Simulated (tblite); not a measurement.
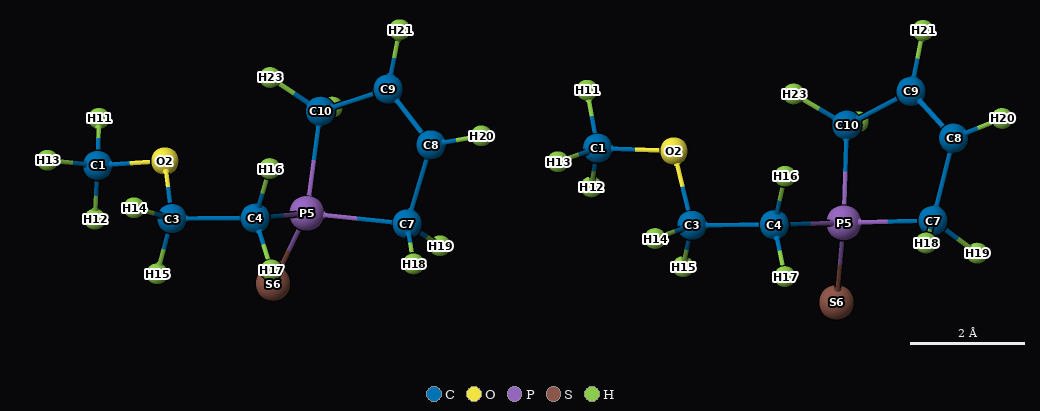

Two geometries of C7H13OPS, drawn at one scale. One is the start of a relaxation, the other its converged end. The picture is a ball-and-stick view, seen at a tilt.

Level of theory: GFN2-xTB geometry optimisation, gas phase (tblite). 

Which of the two is the end point?

The left one is the relaxed one. The energy falls by 0.193 eV in 110 geometry steps. The largest move after the best rigid fit is that of an H atom, 1.06 Å. Largest moves by element: H 1.06 Å, S 0.83 Å, C 0.60 Å, P 0.34 Å, O 0.29 Å. Some distances before and after: O–P 3.273 → 2.675 Å, C–P 1.811 → 1.856 Å, C–O 1.437 → 1.407 Å, C–H 1.079 → 1.100 Å. Bond angles that change, for instance: C–C–P 113.9° → 104.5°, C–P–C 96.5° → 92.0°, C–C–H 108.6° → 112.8°. Groups turn about C–C by about 25°. The run took 1.2 s on 1 thread of Arm Neoverse V1, with other jobs on the host.
